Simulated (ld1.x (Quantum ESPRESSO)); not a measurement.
**A PAW potential for Sm, from input to tests**

Aim: build the potential from the settings below, then test how well it stands in for the atom: other configurations, scattering, ghost states and the plane-wave cutoff that it needs.

Program: ld1.x (Quantum ESPRESSO) 7.5. Reference atom: LDA (PW92), scalar-relativistic, spherical and spin-unpolarised. All values are calculated.

### 1 The atom and the settings

Typed settings, in words:

```json
{"element": "samarium (Sm, Z = 62)", "type": "PAW", "frozen core": "[Kr] 4d10", "valence charge": "16", "reference configuration": "4f6 5s2 5p6 5d0 6s2 6p0", "partial waves": "5s (bound): rcut 2.60, rcutus 2.95 bohr; 6s (bound): rcut 2.60, rcutus 2.95 bohr; 5p (bound): rcut 2.60, rcutus 2.90 bohr; 6p (bound, empty): rcut 2.60, rcutus 2.90 bohr; 5d (bound, empty): rcut 2.45, rcutus 3.05 bohr; 5d channel at 4.6 Ry: rcut 2.45, rcutus 3.05 bohr; 4f (bound): rcut 0.90, rcutus 1.10 bohr; 4f channel at 2.5 Ry: rcut 0.90, rcutus 1.10 bohr", "local potential": "all-electron potential smoothed inside 2.25 bohr (lloc = -1)", "core correction": "a·sin(br)/r model core inside 0.60 bohr", "augmentation charge": "BESSEL, radius 0.75 bohr"}
```

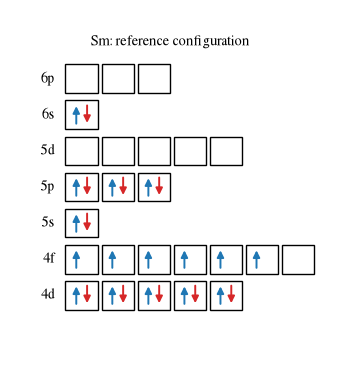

The outer shells as boxes. The arrows follow Hund's rule for the drawing; the calculation itself is spin-unpolarised.

An earlier all-electron run gives the scale for the radii.

All-electron outer shells of the reference configuration (LDA (PW92), scalar-relativistic, ld1.x):

```csv
shell,level (eV),outermost node (bohr),outermost maximum (bohr)
4p,-246.92,0.30,0.56
4d,-128.67,0.28,0.59
5s,-43.39,0.69,1.27
5p,-23.32,0.74,1.43
6s,-3.72,1.70,3.62
4f,-2.67,–,0.61
5d,-1.83,0.84,2.19
6p,-1.25,2.06,4.94
```

### 2 Generation

File Sm.in:

```
 &input
   title='Sm', zed=62., rel=1, dft='PW', iswitch=3,
   config='[Xe] 4f6 5d0 6s2 6p0',
   nld=4, rlderiv=3.30, eminld=-5.0, emaxld=5.0, deld=0.02
 /
 &inputp
   pseudotype=3, lpaw=.true., tm=.true., lloc=-1, rcloc=2.25,
   nlcc=.true., rcore=0.60,
   which_augfun='BESSEL', rmatch_augfun=0.75,
   file_pseudopw='Sm.UPF', file_wfcaegen='ae.wfc', file_wfcncgen='nc.wfc', file_beta='beta', file_chi='chi', file_wfcusgen='us.wfc'
 /
8
5S  1  0   2.00   0.00  2.60  2.95  0.0
6S  2  0   2.00   0.00  2.60  2.95  0.0
5P  2  1   6.00   0.00  2.60  2.90  0.0
6P  3  1   0.00   0.00  2.60  2.90  0.0
5D  3  2   0.00   0.00  2.45  3.05  0.0
5D  3  2   0.00   4.60  2.45  3.05  0.0
4F  4  3   6.00   0.00  0.90  1.10  0.0
4F  4  3   0.00   2.50  0.90  1.10  0.0
 &test
   configts(1)='4f6 5s2 5p6 5d0 6s2 6p0'
 /
```

Started as:

```sh
$ ld1.x < Sm.in > Sm.out
```

Output in Sm.out (without the banner and most projector matrices):

```text
     Program LD1 v.7.5
     --------------------------- All-electron run ----------------------------

     Sm
     scalar relativistic calculation

     atomic number is 62.00
     dft =PW   lsd =0 sic =0 latt =0  beta=0.20 tr2=1.0E-14
     Exchange-correlation= PW
                           (   1   4   0   0   0   0   0)
     mesh =1259 r(mesh) =  99.27220 a.u. xmin = -7.00 dx = 0.01250
     1 Ry =  13.60569312 eV, c = 137.03599908

     n l     nl                  e(Ry)          e(Ha)          e(eV)
     1 0     1S 1( 2.00)     -3427.6027     -1713.8014    -46634.9109
     2 0     2S 1( 2.00)      -560.1818      -280.0909     -7621.6614
     2 1     2P 1( 6.00)      -499.9238      -249.9619     -6801.8101
     3 0     3S 1( 2.00)      -122.6938       -61.3469     -1669.3342
     3 1     3P 1( 6.00)      -103.8567       -51.9284     -1413.0428
     4 0     4S 1( 2.00)       -24.3427       -12.1714      -331.1996
     4 1     4P 1( 6.00)       -18.1484        -9.0742      -246.9209
     3 2     3D 1(10.00)       -78.2968       -39.1484     -1065.2823
     5 0     5S 1( 2.00)        -3.1893        -1.5947       -43.3931
     5 1     5P 1( 6.00)        -1.7142        -0.8571       -23.3234
     4 2     4D 1(10.00)        -9.4573        -4.7287      -128.6736
     4 3     4F 1( 6.00)        -0.1960        -0.0980        -2.6673
     5 2     5D 1( 0.00)        -0.1347        -0.0674        -1.8328
     6 0     6S 1( 2.00)        -0.2735        -0.1368        -3.7214
     6 1     6P 1( 0.00)        -0.0922        -0.0461        -1.2550

     final scf error:  6.2E-15 reached in  29 iterations

     Etot =  -20839.994721 Ry,  -10419.997361 Ha, -283542.572859 eV

     Ekin =   22272.829290 Ry,   11136.414645 Ha,  303037.280302 eV
     Encl =  -50748.692257 Ry,  -25374.346129 Ha, -690471.133245 eV
     Eh   =    8091.892247 Ry,    4045.946123 Ha,  110095.802692 eV
     Exc  =    -456.024001 Ry,    -228.012000 Ha,   -6204.522608 eV

     normalization and overlap integrals

     s(1S/1S) =  1.000000  <r> =   0.0228  <r2> =    0.0007  r(max) =   0.0144
     s(2S/2S) =  1.000000  <r> =   0.0971  <r2> =    0.0111  r(max) =   0.0819
     s(2P/2P) =  1.000000  <r> =   0.0855  <r2> =    0.0089  r(max) =   0.0662
     s(3S/3S) =  1.000000  <r> =   0.2552  <r2> =    0.0744  r(max) =   0.2341
     s(3P/3P) =  1.000000  <r> =   0.2535  <r2> =    0.0745  r(max) =   0.2283
     s(4S/4S) =  1.000000  <r> =   0.5794  <r2> =    0.3791  r(max) =   0.5408
     s(4P/4P) =  1.000000  <r> =   0.6136  <r2> =    0.4284  r(max) =   0.5615
     s(3D/3D) =  1.000000  <r> =   0.2311  <r2> =    0.0628  r(max) =   0.1869
     s(5S/5S) =  1.000000  <r> =   1.4085  <r2> =    2.2350  r(max) =   1.2654
     s(5P/5P) =  1.000000  <r> =   1.6629  <r2> =    3.1514  r(max) =   1.4339
     s(4D/4D) =  1.000000  <r> =   0.6710  <r2> =    0.5229  r(max) =   0.5903
     s(4F/4F) =  1.000001  <r> =   1.0180  <r2> =    1.4665  r(max) =   0.6129
     s(5D/5D) =  1.000000  <r> =   3.2915  <r2> =   13.5869  r(max) =   2.1932
     s(6S/6S) =  1.000000  <r> =   4.2610  <r2> =   20.6451  r(max) =   3.6160
     s(6P/6P) =  1.000000  <r> =   5.9583  <r2> =   40.7716  r(max) =   4.9425

     ------------------------ End of All-electron run ------------------------

     --------------------- Generating PAW atomic setup --------------------

      Generating local potential from pseudized AE potential:
      Matching radius rcloc =   2.2500

      Local pseudo, rcloc= 2.277 Estimated cut-off energy=     4.81 Ry

      Computing core charge for nlcc:

       r > 0.61 : true rho core
       r < 0.61 : rho core = a sin(br)/r    a=  77.62  b=   3.73

      Integrated core pseudo-charge :  21.98
      Wfc-us  5S rcutus= 2.924  Estimated cut-off energy=     6.85 Ry
      Wfc-us  6S rcutus= 2.924  Estimated cut-off energy=    13.97 Ry
      Wfc-us  5P rcutus= 2.924  Estimated cut-off energy=    10.15 Ry
      Wfc-us  6P rcutus= 2.924  Estimated cut-off energy=    19.04 Ry
      Wfc-us  5D rcutus= 3.074  Estimated cut-off energy=    12.02 Ry
      Wfc-us  5D rcutus= 3.074  Estimated cut-off energy=    15.33 Ry
      Wfc-us  4F rcutus= 1.103  Estimated cut-off energy=   128.75 Ry
      Wfc-us  4F rcutus= 1.103  Estimated cut-off energy=   162.30 Ry

     Required augmentation: BESSEL   radius:    0.750000
     Suggested rho cutoff for augmentation: 269.11 Ry

     Estimated PAW energy = -589.389256 Ryd

     The PAW screened D coefficients
    -0.04185     2.46489     0.00000     0.00000     0.00000     0.00000
     0.00000     0.00000
     2.46489     2.44123     0.00000     0.00000     0.00000     0.00000
     0.00000     0.00000
     0.00000     0.00000    -0.52828     0.52563     0.00000     0.00000
     0.00000     0.00000
     0.00000     0.00000     0.52563     0.26485     0.00000     0.00000
     0.00000     0.00000
     0.00000     0.00000     0.00000     0.00000    -0.01743     0.05293
     0.00000     0.00000
     0.00000     0.00000     0.00000     0.00000     0.05293     0.61582
     0.00000     0.00000
     0.00000     0.00000     0.00000     0.00000     0.00000     0.00000
    -7.55241    -4.02884
     0.00000     0.00000     0.00000     0.00000     0.00000     0.00000
    -4.02884    -2.43578

     The PAW descreened D coefficients (US)
     5.68920    -3.98544     0.00000     0.00000     0.00000     0.00000
     0.00000     0.00000
    -3.98544    -5.52866     0.00000     0.00000     0.00000     0.00000
     0.00000     0.00000
     0.00000     0.00000     6.01137    -2.65591     0.00000     0.00000
     0.00000     0.00000
     0.00000     0.00000    -2.65591    -3.27393     0.00000     0.00000
     0.00000     0.00000
     0.00000     0.00000     0.00000     0.00000     1.53814     3.07585
     0.00000     0.00000
     0.00000     0.00000     0.00000     0.00000     3.07585     2.01472
     0.00000     0.00000
     0.00000     0.00000     0.00000     0.00000     0.00000     0.00000
    -2.04565    -0.33866
     0.00000     0.00000     0.00000     0.00000     0.00000     0.00000
    -0.33866     0.25312

     ------------------- End of pseudopotential generation -------------------

     [... the all-electron block is printed once more ...]


     Computing logarithmic derivative in   3.29246
     Computing logarithmic derivative in   3.29246
     Computing the partial wave expansion
     R is outside the sphere for l=    0 j= 0.00
     R is outside the sphere for l=    0 j= 0.00
     R is outside the sphere for l=    1 j= 0.00
     R is outside the sphere for l=    1 j= 0.00
     R is outside the sphere for l=    2 j= 0.00
     R is outside the sphere for l=    2 j= 0.00
     R is outside the sphere for l=    3 j= 0.00
     R is outside the sphere for l=    3 j= 0.00

     ---------------------- Testing the pseudopotential ----------------------

     Sm
     scalar relativistic calculation

     atomic number is 62.00   valence charge is 16.00
     dft = SLA  PW   NOGX NOGC   lsd =0 sic =0 latt =0  beta=0.20 tr2=1.0E-14
     mesh =1259 r(mesh) =  99.27220 xmin = -7.00 dx = 0.01250

     n l     nl             e AE (Ry)        e PS (Ry)    De AE-PS (Ry)
     4 3     4F   1( 6.00)       -0.19604       -0.19614        0.00010
     1 0     5S   1( 2.00)       -3.18934       -3.18941        0.00008
     2 1     5P   1( 6.00)       -1.71424       -1.71431        0.00007
     3 2     5D   1( 0.00)       -0.13471       -0.13475        0.00004
     2 0     6S   1( 2.00)       -0.27352       -0.27353        0.00002
     3 1     6P   1( 0.00)       -0.09224       -0.09225        0.00002

     eps = 3.5E-16  iter = 14

     Etot =  -20839.994721 Ry,  -10419.997361 Ha, -283542.572859 eV
     Etotps =  -589.389234 Ry,    -294.694617 Ha,   -8019.049054 eV

     Ekin =     317.241882 Ry,     158.620941 Ha,    4316.295693 eV
     Encl =    -599.628434 Ry,    -299.814217 Ha,   -8158.360457 eV
     Ehrt =     149.021099 Ry,      74.510549 Ha,    2027.535337 eV
     Ecxc =    -456.023781 Ry,    -228.011891 Ha,   -6204.519627 eV
     (Ecc =     -67.428254 Ry,     -33.714127 Ha,    -917.408132 eV)

     ---------------------- End of pseudopotential test ----------------------
```

Run time: 1.3 s. Hardware: 1 thread of Neoverse-V2, shared host. (Generation and the later configuration tests together.)

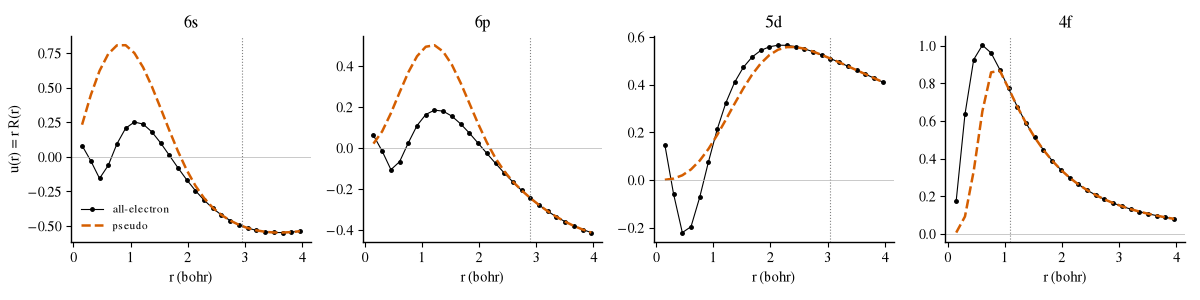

Bound waves of the atom and their pseudo partners (6s, 6p, 5d, 4f), with the matching radii dotted. The curves join 26 sampled radii, too few to resolve the innermost nodes.

### 3 Testing the new file in other configurations

File Sm.test.in:

```
 &input
   title='Sm', zed=62., rel=1, dft='PW', iswitch=2,
   config='[Xe] 4f6 5d0 6s2 6p0'
 /
 &test
   file_pseudo='Sm.UPF', nconf=10,
   configts(1)='4f6 5s2 5p6 5d0 6s2 6p0',
   configts(2)='4f6 5s2 5p6 5d0 6s1 6p0',
   configts(3)='4f6 5s2 5p6 5d0 6s0 6p0',
   configts(4)='4f5 5s2 5p6 5d0 6s0 6p0',
   configts(5)='4f4 5s2 5p6 5d0 6s0 6p0',
   configts(6)='4f6 5s2 5p6 5d0 6s0 6p1',
   configts(7)='4f5 5s2 5p6 5d1 6s2 6p0',
   configts(8)='4f6 5s2 5p6 5d0 6s1.5 6p0',
   configts(9)='4f6 5s2 5p6 5d0 6s2 6p0', lsdts(9)=1,
   configts(10)='4f6 5s2 5p6 5d0 6s1 6p0', lsdts(10)=1
 /
```

Started as:

```sh
$ ld1.x < Sm.test.in > Sm.test.out
```

Sm.test.out, the pseudopotential blocks:

```text
     ---------------------- Testing the pseudopotential ----------------------

     Sm
     scalar relativistic calculation

     atomic number is 62.00   valence charge is 16.00
     dft =SLA  PW   NOGX NOGC   lsd =0 sic =0 latt =0  beta=0.20 tr2=1.0E-14
     mesh =1259 r(mesh) =  99.27220 xmin = -7.00 dx = 0.01250

     n l     nl             e AE (Ry)        e PS (Ry)    De AE-PS (Ry)
     4 3     4F   1( 6.00)       -0.19604       -0.19614        0.00010
     1 0     5S   1( 2.00)       -3.18934       -3.18941        0.00008
     2 1     5P   1( 6.00)       -1.71424       -1.71431        0.00007
     3 2     5D   1( 0.00)       -0.13471       -0.13475        0.00004
     2 0     6S   1( 2.00)       -0.27352       -0.27353        0.00002
     3 1     6P   1( 0.00)       -0.09224       -0.09225        0.00002

     eps = 7.0E-16  iter = 14

     Etot =  -20839.994721 Ry,  -10419.997360 Ha, -283542.572858 eV
     Etotps =  -589.389235 Ry,    -294.694617 Ha,   -8019.049055 eV

     Ekin =     317.241882 Ry,     158.620941 Ha,    4316.295694 eV
     Encl =    -599.628434 Ry,    -299.814217 Ha,   -8158.360459 eV
     Ehrt =     149.021099 Ry,      74.510549 Ha,    2027.535337 eV
     Ecxc =    -456.023781 Ry,    -228.011891 Ha,   -6204.519627 eV
     (Ecc =     -67.428254 Ry,     -33.714127 Ha,    -917.408132 eV)

     ---------------------- End of pseudopotential test ----------------------
```

9 tests gave no usable energy difference (4f6 5s2 5p6 5d0 6s1 6p0; 4f6 5s2 5p6 5d0 6s0 6p0; 4f5 5s2 5p6 5d0 6s0 6p0; 4f4 5s2 5p6 5d0 6s0 6p0; others); the test run stopped with "negative rho".

### 4 Does it scatter like the atom?

Taken from the files of the generation run. The phase is arctan(r·u′/u) with u = r·R, unwrapped, with energies in Ry. A pole is an energy at which the radial function vanishes at the test radius. The pseudo phase is shifted by a multiple of π to meet the all-electron one at the reference energy. Levels narrower than the energy grid can be missing from the poles. Left out: s, p, where the overlap operator is not positive , so their phases aren't trusted. The last column is the largest difference on the grid between −1 and +1 Ry.

| channel | radius (bohr) | reference (Ry) | poles AE | poles PS | window around the reference with phases within 0.05 rad (Ry) | largest difference near zero (rad) |
| --- | --- | --- | --- | --- | --- | --- |
| d | 3.29 | -0.13 | 0.44, 4.68 | 0.43, 4.68 | below 1.9 | 0.007 |
| f | 3.29 | -0.20 | -0.17, 2.78 | -0.17, 2.78 | below 4.7 | 0.001 |

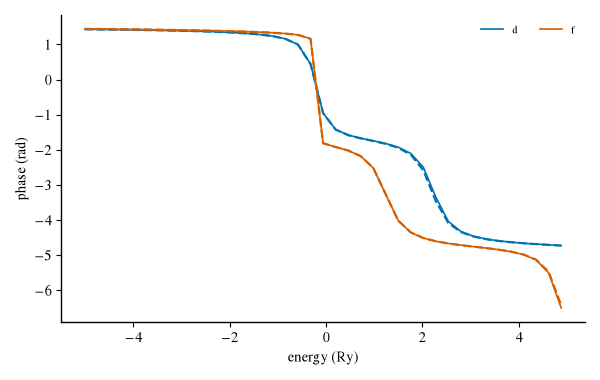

Phases by channel: all-electron solid, pseudo dashed.

### 5 Plane-wave convergence, by spherical Bessel functions

This step uses the generator's waves and projectors in a separate script. Basis: spherical Bessel functions vanishing at 20 bohr, q² up to the cutoff; potential fixed at the reference.

No cutoffs are read. The overlap operator is not positive in s, p (lowest eigenvalue -0.493), so the test is not defined there. The ghost test is not conclusive.

### 6 Summary of results

```
                                                quantity                        value
                                                 cutoffs               not determined
                                            bound ghosts               not determined
                                     configuration tests  no usable energy difference
largest phase difference near zero energy, channels read                    0.007 rad
         lowest eigenvalue of the overlap (Bessel basis)                   -0.493 (p)
```

In words: The overlap operator is not positive definite in s, p, so a plane-wave run would break down once the basis is large enough. The test run broke off, so later configurations gave nothing; no test gave an energy difference. No cutoffs are read. Ghosts could not be judged. Near zero energy the phases of the channels with partial waves that could be evaluated agree within 0.007 rad. All of this concerns the isolated atom, not yet a solid.
